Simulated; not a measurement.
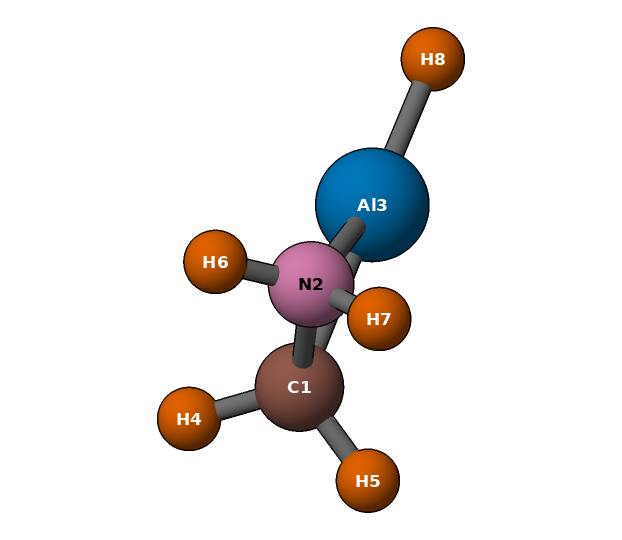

The questions are on Mulliken charges. Charge +1, singlet. The computed structure is the end point of a PBE0-D4/def2-TZVP optimisation. No frequency run is at hand to confirm it as a minimum. Method: RKS PBE0-D4/def2-TZVP.

> Which atom carries the highest charge (most positive or least negative)?

Al3 (0.65 e).

> And the lowest?

C1 (−0.37 e).

Give the Mulliken charges atom by atom.

```tsv
atom	value (e)
C1	−0.37
N2	−0.36
Al3	0.65
H4	0.21
H5	0.21
H6	0.30
H7	0.30
H8	0.07
```

Mulliken values depend strongly on the basis set and can even reverse the polarity of a bond.

Run time: the PBE0-D4/def2-TZVP relaxation behind this (8 atoms in its input) took 6 s on 2 threads of AMD EPYC 9R45. The host was shared with other jobs. The program was a development build.
